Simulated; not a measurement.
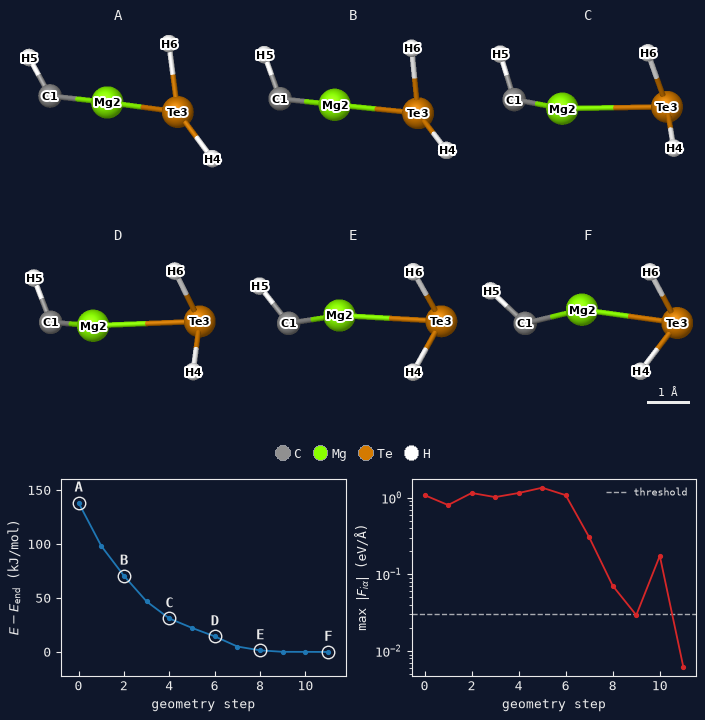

Frames of a relaxation of CH₃MgTe (charge +1), marked on the history of the run. The picture is a ball-and-stick view, seen from a free direction.

The calculation used RKS PBE-D4/def2-SVP. Set-up: force threshold 0.03 eV/Å; at most 250 steps.

> Describe the path.

The atom that moves furthest after the best rigid fit is H4 (1.06 Å). By element the largest moves are H 1.06 Å, Te 0.77 Å, Mg 0.33 Å, C 0.24 Å. Among the contacts that change: Mg2–Te3 2.614 → 2.946 Å, C1–H5 1.095 → 1.132 Å, C1–Mg2 2.138 → 2.162 Å, Te3–H6 1.663 → 1.684 Å. Bond angles that change, for instance: Mg2–Te3–H4 144.0° → 89.6°, H4–Te3–H6 128.3° → 90.0°, C1–Mg2–Te3 179.1° → 161.2°. Over 11 geometry steps the energy falls by 138.4 kJ/mol. Largest force component: 1.1 eV/Å at the start, 0.0062 eV/Å at the end. The forces were under the threshold at step 9 (counted from 0), but the run went on from there. Cost: 17 s on 2 threads of Arm Neoverse V1, on a shared host. From step 0 to 2: H6 moves most (0.39 Å), energy −67.8 kJ/mol. From step 2 to 4: Te3 moves most (0.39 Å), energy −39.6 kJ/mol. From step 4 to 6: H4 moves most (0.38 Å), energy −16.6 kJ/mol. From step 6 to 8: Mg and H atoms move most (0.39 Å), energy −13.0 kJ/mol. From step 8 to 11: Mg2 moves most (0.26 Å), energy −1.47 kJ/mol.

| step | E − E(0), kJ/mol | largest force component, eV/Å |
| --- | --- | --- |
| 0 | 0.00 | 1.0849 |
| 1 | -40.04 | 0.8050 |
| 2 | -67.76 | 1.1566 |
| 3 | -91.59 | 1.0222 |
| 4 | -107.35 | 1.1561 |
| 5 | -116.11 | 1.3558 |
| 6 | -123.96 | 1.0828 |
| 7 | -133.37 | 0.3051 |
| 8 | -136.93 | 0.0710 |
| 9 | -138.28 | 0.0294 |
| 10 | -138.33 | 0.1748 |
| 11 | -138.40 | 0.0062 |
